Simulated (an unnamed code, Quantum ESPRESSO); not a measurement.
# 1T-SiS2, 1 layer: response to a perpendicular field, part 4 of 6

Wanted: polarisability and gap of 1T-SiS2, 1 layer against a perpendicular field.

Quantum ESPRESSO 7.5; plane-wave DFT, PBEsol, GBRV ultrasoft pseudopotentials; geometry and cross-check by the unnamed code with PAW datasets.

So far. Step 6 (Self-consistent run: field 0.1 V/Å): The dipole goes from -0.0000 to 0.0239 e Å, 0.2392 e Å per V/Å. Step 7 (Potential by pp.x): The slope in the vacuum is 0.100 eV/Å for an applied 0.10 V/Å, as it should be.

## 8. Ground state: field 0.2 V/Å

f2.in

```
&control
  prefix = 'f2'
  outdir = './out'
  pseudo_dir = './pseudo'
  calculation = 'scf'
  tprnfor = .true.
  tefield = .true.
  dipfield = .true.
/
&system
  ibrav = 0
  nat = 3
  ntyp = 2
  ecutwfc = 40
  ecutrho = 200
  occupations = 'smearing'
  smearing = 'fd'
  degauss = 0.004
  edir = 3
  emaxpos = 0.97
  eopreg = 0.04
  eamp = 0.00388938
/
&electrons
  conv_thr = 1e-09
  mixing_beta = 0.4
  electron_maxstep = 120
  mixing_mode = 'plain'
  startingpot = 'file'
/
ATOMIC_SPECIES
  S   32.0600  s_pbesol_v1.4.uspp.F.UPF
  Si  28.0850  si_pbesol_v1.uspp.F.UPF
CELL_PARAMETERS angstrom
  3.29997750941526 0.00000000000000 0.00000000000000
  -1.64998875470763 2.85786435507092 -0.00000000000000
  0.00000000000000 -0.00000000000000 18.78885438200000
ATOMIC_POSITIONS crystal
  S   0.666666666667 0.333333333333 0.429540615347
  Si  -0.000000000000 0.000000000000 0.499999970575
  S   0.333333333333 0.666666666667 0.570459414078
K_POINTS automatic
  12 12 1 0 0 0
```

Started as:

```sh
cp -r out/f0.save out/f2.save
OMP_NUM_THREADS=1 mpirun -n 2 pw.x -nk 2 -in f2.in > f2.out
```

Output:

```text
[banner, memory and clock lines left out]
Program PWSCF v.7.5 starts
[...]
number of electrons       =        16.00
     number of Kohn-Sham states=           12
     kinetic-energy cutoff     =      40.0000  Ry
     charge density cutoff     =     200.0000  Ry
[...]
number of k points=    74  Fermi-Dirac smearing, width (Ry)=  0.0040
[...]
Dense  grid:    56961 G-vectors     FFT dimensions: (  30,  30, 160)
[...]
The initial density is read from file :
[...]
negative rho (up, down):  3.805E-04 0.000E+00
[...]
Starting wfcs are   12 randomized atomic wfcs
[...]
negative rho (up, down):  3.798E-04 0.000E+00
[...]
estimated scf accuracy    <       0.01500826 Ry
[...]
negative rho (up, down):  3.803E-04 0.000E+00
[...]
estimated scf accuracy    <       0.05867834 Ry
[...]
negative rho (up, down):  3.800E-04 0.000E+00
[...]
estimated scf accuracy    <       0.00021687 Ry
[...]
negative rho (up, down):  3.801E-04 0.000E+00
[...]
estimated scf accuracy    <       0.00011795 Ry
[...]
negative rho (up, down):  3.804E-04 0.000E+00
[...]
estimated scf accuracy    <       0.00000269 Ry
[...]
negative rho (up, down):  3.804E-04 0.000E+00
[...]
estimated scf accuracy    <       0.00000010 Ry
[...]
negative rho (up, down):  3.804E-04 0.000E+00
[...]
estimated scf accuracy    <       0.00000003 Ry
[...]
negative rho (up, down):  3.802E-04 0.000E+00
[...]
Computed dipole along edir(3) :
        Dipole                0.0904 Ry au,          0.2298 Debye
        Dipole field          0.0009 Ry au,
        E field amplitude [Ha a.u.]:  3.8894E-03
        Potential amp.        0.2004 Ry
        Total length         34.0856 bohr
[...]
the Fermi energy is    -1.9193 ev
!    total energy              =     -57.72197720 Ry
     estimated scf accuracy    <          8.6E-10 Ry
     smearing contrib. (-TS)   =      -0.00000004 Ry
     internal energy E=F+TS    =     -57.72197716 Ry
[...]
one-electron contribution =    -322.37427719 Ry
     hartree contribution      =     164.31928732 Ry
     xc contribution           =     -21.10078816 Ry
     ewald contribution        =     121.43441814 Ry
     electric field correction =      -0.00061727 Ry
     convergence has been achieved in   8 iterations
     negative rho (up, down):  3.802E-04 0.000E+00
[...]
Total force =     0.009808     Total SCF correction =     0.000080
[...]
```

Read from the output:

- free energy: -785.3475 eV
- Fermi energy: -1.919 eV
- dipole along the normal: 0.04784 e·Å
- valence top, on the run's zero: -2.610 eV
- conduction bottom, on the run's zero: -1.285 eV

The dipole goes from -0.0000 to 0.0478 e Å, 0.2392 e Å per V/Å.

## 9. Potential by pp.x

f2.pot.in

```
&inputpp
  prefix = 'f2'
  outdir = './out'
  filplot = 'f2.pot.dat'
  plot_num = 11
/
```

Started as:

```sh
OMP_NUM_THREADS=1 mpirun -n 2 pp.x -in f2.pot.in > f2.pot.out
```

This step gave:

* slope of the potential above: 0.2000 eV/Å
* upper vacuum line continued to the top atoms, over the valence top: 6.305 eV
* slope of the potential below: 0.2000 eV/Å
* lower vacuum line continued to the bottom atoms, over the valence top: 6.693 eV

The slope in the vacuum is 0.200 eV/Å for an applied 0.20 V/Å, as it should be.

## 10. Band structure: field 0.2 V/Å

f2.bands.in

```
&control
  prefix = 'f2.bands'
  outdir = './out'
  pseudo_dir = './pseudo'
  calculation = 'bands'
  tefield = .true.
  dipfield = .true.
/
&system
  ibrav = 0
  nat = 3
  ntyp = 2
  ecutwfc = 40
  ecutrho = 200
  occupations = 'smearing'
  smearing = 'fd'
  degauss = 0.004
  edir = 3
  emaxpos = 0.97
  eopreg = 0.04
  eamp = 0.00388938
  nbnd = 14
/
&electrons
  conv_thr = 1e-07
  mixing_beta = 0.4
  electron_maxstep = 120
  mixing_mode = 'local-TF'
/
ATOMIC_SPECIES
  S   32.0600  s_pbesol_v1.4.uspp.F.UPF
  Si  28.0850  si_pbesol_v1.uspp.F.UPF
CELL_PARAMETERS angstrom
  3.29997750941526 0.00000000000000 0.00000000000000
  -1.64998875470763 2.85786435507092 -0.00000000000000
  0.00000000000000 -0.00000000000000 18.78885438200000
ATOMIC_POSITIONS crystal
  S   0.666666666667 0.333333333333 0.429540615347
  Si  -0.000000000000 0.000000000000 0.499999970575
  S   0.333333333333 0.666666666667 0.570459414078
K_POINTS crystal_b
4
  0.0000000000 0.0000000000 0.0000000000 14
  0.5000000000 0.0000000000 0.0000000000 14
  0.3333333333 0.3333333333 0.0000000000 14
  0.0000000000 0.0000000000 0.0000000000 1
```

Started as:

```sh
cp -r out/f2.save out/f2.bands.save
cp out/f2.xml out/f2.bands.xml
OMP_NUM_THREADS=1 mpirun -n 2 pw.x -nk 2 -in f2.bands.in > f2.bands.out
```

Output:

```text
[banner, memory and clock lines left out]
Program PWSCF v.7.5 starts
[citation notice left out]

[...]
bravais-lattice index     =            0
     lattice parameter (alat)  =       6.2361  a.u.
     unit-cell volume          =    1195.7751 (a.u.)^3
     number of atoms/cell      =            3
     number of atomic types    =            2
     number of electrons       =        16.00
     number of Kohn-Sham states=           14
     kinetic-energy cutoff     =      40.0000  Ry
     charge density cutoff     =     200.0000  Ry
     Exchange-correlation= SLA  PW   PSX  PSC
                           (   1   4  10   8   0   0   0)

[...]
PseudoPot. # 1 for S  read from file:
     ./pseudo/s_pbesol_v1.4.uspp.F.UPF
     Pseudo is Ultrasoft + core correction, Zval =  6.0
     Generated by new atomic code, or converted to UPF format
     Using radial grid of  907 points,  6 beta functions with:
                l(1) =   0
                l(2) =   0
                l(3) =   1
                l(4) =   1
                l(5) =   2
                l(6) =   2
     Q(r) pseudized with  8 coefficients,  rinner =    1.300   1.300   1.300
                                                       1.300   1.300

     PseudoPot. # 2 for Si read from file:
     ./pseudo/si_pbesol_v1.uspp.F.UPF
     Pseudo is Ultrasoft + core correction, Zval =  4.0
     Generated by new atomic code, or converted to UPF format
     Using radial grid of  899 points,  6 beta functions with:
                l(1) =   0
                l(2) =   0
                l(3) =   1
                l(4) =   1
                l(5) =   2
                l(6) =   2
     Q(r) pseudized with  8 coefficients,  rinner =    0.900   0.900   0.900
                                                       0.900   0.900

     atomic species   valence    mass     pseudopotential
     S                 6.00    32.06000     S ( 1.00)
     Si                4.00    28.08500     Si( 1.00)

     No symmetry found

[...]
number of k points=    43  Fermi-Dirac smearing, width (Ry)=  0.0040
[...]
Dense  grid:    56961 G-vectors     FFT dimensions: (  30,  30, 160)

     Smooth grid:    41051 G-vectors     FFT dimensions: (  25,  25, 144)

     The potential is recalculated from file :
     ./out/f2.bands.save/charge-density

     negative rho (up, down):  3.802E-04 0.000E+00

     Adding external electric field

     Computed dipole along edir(3) :
        Dipole                0.0904 Ry au,          0.2298 Debye
        Dipole field          0.0009 Ry au,

        E field amplitude [Ha a.u.]:  3.8894E-03
        Potential amp.        0.2004 Ry
        Total length         34.0856 bohr

     Starting wfcs are   12 randomized atomic wfcs +    2 random wfcs

     Band Structure Calculation
     Davidson diagonalization with overlap

     ethr =  6.25E-10,  avg # of iterations = 63.9

     End of band structure calculation

          k = 0.0000 0.0000 0.0000 (  5159 PWs)   bands (ev):

   -17.8095 -15.2037  -8.0201  -3.7239  -3.0457  -3.0457  -2.9737  -2.9737
     1.1847   1.8285   2.5489   2.5489   2.7988   3.7146

          k = 0.0357 0.0206 0.0000 (  5135 PWs)   bands (ev):

   -17.7905 -15.1903  -8.0106  -3.7277  -3.3365  -3.2405  -2.9312  -2.8205
     1.2780   1.9396   2.5144   2.5866   2.8432   3.7512

[...]
```

This step gave:

```
valence top, on the run's zero       : -2.595 eV
conduction bottom, on the run's zero : -1.284 eV
gap by band count                    : 1.311 eV
```

Band numbers count within the set of bands kept for display. Electronic bands along the path, in eV, zero at the highest filled level of the SCF mesh; v1 is the highest filled band, c1 the lowest empty one:

| point | v4 | v3 | v2 | v1 | c1 | c2 | c3 | c4 |
| --- | --- | --- | --- | --- | --- | --- | --- | --- |
| Γ | -0.44 | -0.44 | -0.36 | -0.36 | 3.79 | 4.44 | 5.16 | 5.16 |
| M | -2.96 | -2.52 | -1.03 | -0.59 | 1.33 | 5.05 | 5.29 | 6.52 |
| K | -4.82 | -4.33 | -1.05 | -1.02 | 3.12 | 6.48 | 6.52 | 7.82 |
| Γ | -0.44 | -0.44 | -0.36 | -0.36 | 3.79 | 4.44 | 5.16 | 5.16 |

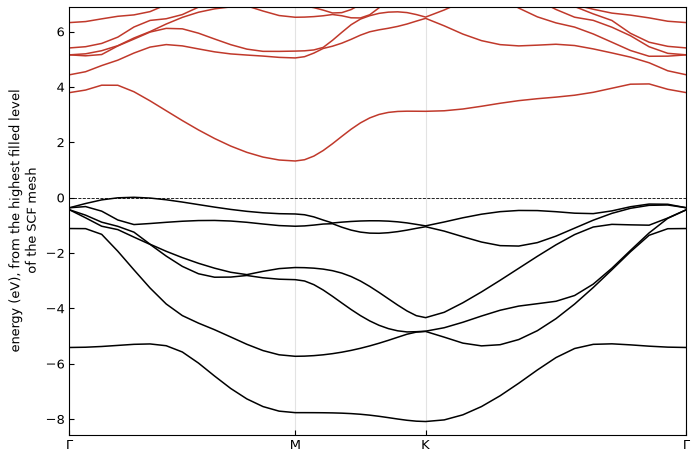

Electronic bands along the path; lines of filled and empty bands in two colours.

Upper empty bands that drop with the field can be states of the vacuum, held by the sawtooth; they depend on the cell's width.

Along this path the valence top lies between Γ and M and the conduction bottom at M.

## 11. Ground state: field -0.2 V/Å

f3.in is the input of step 8 with these lines changed:

```diff
@@ -1,3 +1,3 @@
 &control
-  prefix = 'f2'
+  prefix = 'f3'
   outdir = './out'
@@ -21,3 +21,3 @@
   eopreg = 0.04
-  eamp = 0.00388938
+  eamp = -0.00388938
 /
```

Started as:

```sh
cp -r out/f0.save out/f3.save
OMP_NUM_THREADS=1 mpirun -n 2 pw.x -nk 2 -in f3.in > f3.out
```

Output:

```text
[banner, memory and clock lines left out]
Program PWSCF v.7.5 starts
[...]
number of electrons       =        16.00
     number of Kohn-Sham states=           12
     kinetic-energy cutoff     =      40.0000  Ry
     charge density cutoff     =     200.0000  Ry
[...]
number of k points=    74  Fermi-Dirac smearing, width (Ry)=  0.0040
[...]
Dense  grid:    56961 G-vectors     FFT dimensions: (  30,  30, 160)
[...]
The initial density is read from file :
[...]
negative rho (up, down):  3.805E-04 0.000E+00
[...]
Starting wfcs are   12 randomized atomic wfcs
[...]
negative rho (up, down):  3.798E-04 0.000E+00
[...]
estimated scf accuracy    <       0.01500909 Ry
[...]
negative rho (up, down):  3.803E-04 0.000E+00
[...]
estimated scf accuracy    <       0.05877450 Ry
[...]
negative rho (up, down):  3.800E-04 0.000E+00
[...]
estimated scf accuracy    <       0.00021846 Ry
[...]
negative rho (up, down):  3.801E-04 0.000E+00
[...]
estimated scf accuracy    <       0.00011995 Ry
[...]
negative rho (up, down):  3.804E-04 0.000E+00
[...]
estimated scf accuracy    <       0.00000266 Ry
[...]
negative rho (up, down):  3.804E-04 0.000E+00
[...]
estimated scf accuracy    <       0.00000013 Ry
[...]
negative rho (up, down):  3.804E-04 0.000E+00
[...]
estimated scf accuracy    <       0.00000003 Ry
[...]
negative rho (up, down):  3.803E-04 0.000E+00
[...]
estimated scf accuracy    <          1.0E-09 Ry
[...]
negative rho (up, down):  3.802E-04 0.000E+00
[...]
Computed dipole along edir(3) :
        Dipole               -0.0902 Ry au,         -0.2294 Debye
        Dipole field         -0.0009 Ry au,
        E field amplitude [Ha a.u.]: -3.8894E-03
        Potential amp.       -0.2005 Ry
        Total length         34.0856 bohr
[...]
the Fermi energy is    -1.9760 ev
!    total energy              =     -57.72197722 Ry
     estimated scf accuracy    <          4.7E-10 Ry
     smearing contrib. (-TS)   =      -0.00000004 Ry
     internal energy E=F+TS    =     -57.72197718 Ry
[...]
one-electron contribution =    -322.37420734 Ry
     hartree contribution      =     164.31921698 Ry
     xc contribution           =     -21.10078860 Ry
     ewald contribution        =     121.43441814 Ry
     electric field correction =      -0.00061635 Ry
     convergence has been achieved in   9 iterations
     negative rho (up, down):  3.802E-04 0.000E+00
[...]
Total force =     0.009806     Total SCF correction =     0.000070
[...]
```

This step gave:

- Fermi energy: -1.976 eV
- dipole along the normal: -0.04776 e·Å
- valence top, on the run's zero: -2.666 eV
- conduction bottom, on the run's zero: -1.341 eV
- gap by band count: 1.325 eV

The dipole goes from -0.0000 to -0.0478 e Å, 0.2388 e Å per V/Å.

## 12. Electrostatic potential

f3.pot.in

```
&inputpp
  prefix = 'f3'
  outdir = './out'
  filplot = 'f3.pot.dat'
  plot_num = 11
/
```

Started as:

```sh
OMP_NUM_THREADS=1 mpirun -n 2 pp.x -in f3.pot.in > f3.pot.out
```

This step gave:

```
slope of the potential above                                          : -0.2000 eV/Å
upper vacuum line continued to the top atoms, over the valence top    : 6.692 eV
slope of the potential below                                          : -0.2000 eV/Å
lower vacuum line continued to the bottom atoms, over the valence top : 6.305 eV
```

The slope in the vacuum is -0.200 eV/Å for an applied -0.20 V/Å, as it should be.

Each curve counts from the valence top of its own run.

The potential energy (potential at 0 V/Å) oscillates, so the rows of the table below give means over windows of 2 Å about each position, cut where the curve ends. Its maxima inside the range that stand out by 2 % of the span (Å: eV): 8.7: -6.25, 10.1: -6.25. Its minima: 8.1: -12.1, 9.4: -10.8, 10.7: -12.1.

The runs together. Potential energy against z; means over each step:

| z (Å) | potential at 0 V/Å (eV) | potential at 0.1 V/Å (eV) | potential at 0.2 V/Å (eV) | potential at -0.2 V/Å (eV) |
| --- | --- | --- | --- | --- |
| 0 | 6.50 | 5.87 | 5.25 | 7.75 |
| 2 | 6.50 | 5.99 | 5.48 | 7.52 |
| 4 | 6.50 | 6.19 | 5.88 | 7.12 |
| 6 | 6.23 | 6.11 | 5.99 | 6.46 |
| 8 | -5.62 | -5.63 | -5.64 | -5.59 |
| 10 | -9.33 | -9.32 | -9.32 | -9.34 |
| 12 | 3.55 | 3.61 | 3.67 | 3.44 |
| 14 | 6.49 | 6.72 | 6.96 | 6.03 |
| 16 | 6.50 | 6.93 | 7.36 | 5.64 |
| 18 | 6.50 | 7.00 | 7.50 | 5.50 |

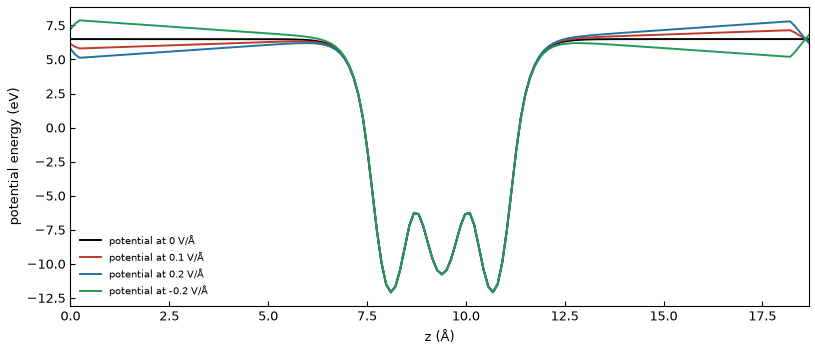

Potential energy against z.

## 13. Bands along a path: field -0.2 V/Å

f3.bands.in is the input of step 10 with these lines changed:

```diff
@@ -1,3 +1,3 @@
 &control
-  prefix = 'f2.bands'
+  prefix = 'f3.bands'
   outdir = './out'
@@ -20,3 +20,3 @@
   eopreg = 0.04
-  eamp = 0.00388938
+  eamp = -0.00388938
   nbnd = 14
```

Started as:

```sh
cp -r out/f3.save out/f3.bands.save
cp out/f3.xml out/f3.bands.xml
OMP_NUM_THREADS=1 mpirun -n 2 pw.x -nk 2 -in f3.bands.in > f3.bands.out
```

Output:

```text
[banner, memory and clock lines left out]
Program PWSCF v.7.5 starts
[citation notice left out]

[...]
bravais-lattice index     =            0
     lattice parameter (alat)  =       6.2361  a.u.
     unit-cell volume          =    1195.7751 (a.u.)^3
     number of atoms/cell      =            3
     number of atomic types    =            2
     number of electrons       =        16.00
     number of Kohn-Sham states=           14
     kinetic-energy cutoff     =      40.0000  Ry
     charge density cutoff     =     200.0000  Ry
     Exchange-correlation= SLA  PW   PSX  PSC
                           (   1   4  10   8   0   0   0)

[...]
PseudoPot. # 1 for S  read from file:
     ./pseudo/s_pbesol_v1.4.uspp.F.UPF
     Pseudo is Ultrasoft + core correction, Zval =  6.0
     Generated by new atomic code, or converted to UPF format
     Using radial grid of  907 points,  6 beta functions with:
                l(1) =   0
                l(2) =   0
                l(3) =   1
                l(4) =   1
                l(5) =   2
                l(6) =   2
     Q(r) pseudized with  8 coefficients,  rinner =    1.300   1.300   1.300
                                                       1.300   1.300

     PseudoPot. # 2 for Si read from file:
     ./pseudo/si_pbesol_v1.uspp.F.UPF
     Pseudo is Ultrasoft + core correction, Zval =  4.0
     Generated by new atomic code, or converted to UPF format
     Using radial grid of  899 points,  6 beta functions with:
                l(1) =   0
                l(2) =   0
                l(3) =   1
                l(4) =   1
                l(5) =   2
                l(6) =   2
     Q(r) pseudized with  8 coefficients,  rinner =    0.900   0.900   0.900
                                                       0.900   0.900

     atomic species   valence    mass     pseudopotential
     S                 6.00    32.06000     S ( 1.00)
     Si                4.00    28.08500     Si( 1.00)

     No symmetry found

[...]
number of k points=    43  Fermi-Dirac smearing, width (Ry)=  0.0040
[...]
Dense  grid:    56961 G-vectors     FFT dimensions: (  30,  30, 160)

     Smooth grid:    41051 G-vectors     FFT dimensions: (  25,  25, 144)

     The potential is recalculated from file :
     ./out/f3.bands.save/charge-density

     negative rho (up, down):  3.802E-04 0.000E+00

     Adding external electric field

     Computed dipole along edir(3) :
        Dipole               -0.0902 Ry au,         -0.2294 Debye
        Dipole field         -0.0009 Ry au,

        E field amplitude [Ha a.u.]: -3.8894E-03
        Potential amp.       -0.2005 Ry
        Total length         34.0856 bohr

     Starting wfcs are   12 randomized atomic wfcs +    2 random wfcs

     Band Structure Calculation
     Davidson diagonalization with overlap
     c_bands:  1 eigenvalues not converged

     ethr =  6.25E-10,  avg # of iterations = 65.8

     End of band structure calculation

          k = 0.0000 0.0000 0.0000 (  5159 PWs)   bands (ev):

   -17.8664 -15.2606  -8.0769  -3.7808  -3.1028  -3.1028  -3.0303  -3.0303
     1.1278   1.7717   2.4920   2.4920   2.7836   3.7405

          k = 0.0357 0.0206 0.0000 (  5135 PWs)   bands (ev):

   -17.8474 -15.2471  -8.0675  -3.7846  -3.3934  -3.2974  -2.9881  -2.8773
     1.2211   1.8827   2.4585   2.5297   2.8281   3.7793

[...]
```

Read from the output:

```
valence top, on the run's zero : -2.652 eV
gap by band count              : 1.311 eV
```

Band numbers count within the set of bands kept for display. Electronic bands along the path, in eV, zero at the highest filled level of the SCF mesh; v1 is the highest filled band, c1 the lowest empty one:

| point | v4 | v3 | v2 | v1 | c1 | c2 | c3 | c4 |
| --- | --- | --- | --- | --- | --- | --- | --- | --- |
| Γ | -0.44 | -0.44 | -0.36 | -0.36 | 3.79 | 4.44 | 5.16 | 5.16 |
| M | -2.96 | -2.52 | -1.03 | -0.59 | 1.33 | 5.05 | 5.29 | 6.52 |
| K | -4.82 | -4.33 | -1.05 | -1.02 | 3.12 | 6.48 | 6.52 | 7.82 |
| Γ | -0.44 | -0.44 | -0.36 | -0.36 | 3.79 | 4.44 | 5.16 | 5.16 |

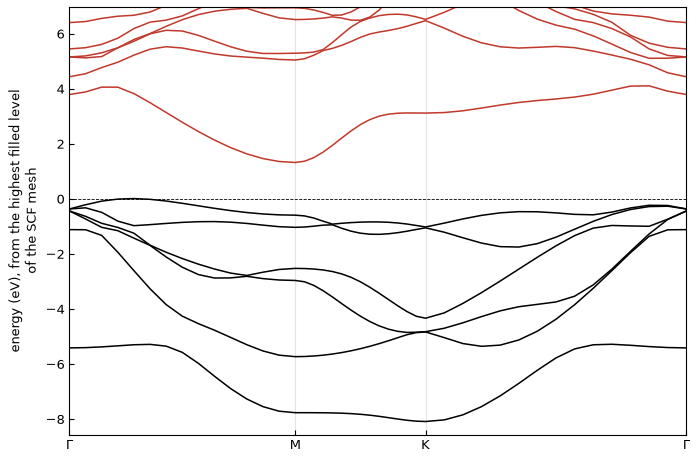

Electronic bands along the path; lines of filled and empty bands in two colours.

Upper empty bands that drop with the field can be states of the vacuum, held by the sawtooth; they depend on the cell's width.

Along this path the valence top lies between Γ and M and the conduction bottom at M.

[end of part 4 of 6]

[Logs are printed without paths, hosts, clocks, repeated set-up lines and the standing remarks that a program may print on its own settings, such as how far it seeks lower states.]

[Hosts, paths, dates, database ids (printed as entryN), source tags and the programs' standing remarks are cut or masked in the printed files.]

[Maps of the electrostatic potential energy from the unnamed code leave out the sawtooth potential of an applied field or a dipole correction, so their vacuum need not be flat; planar profiles and work functions include it.]
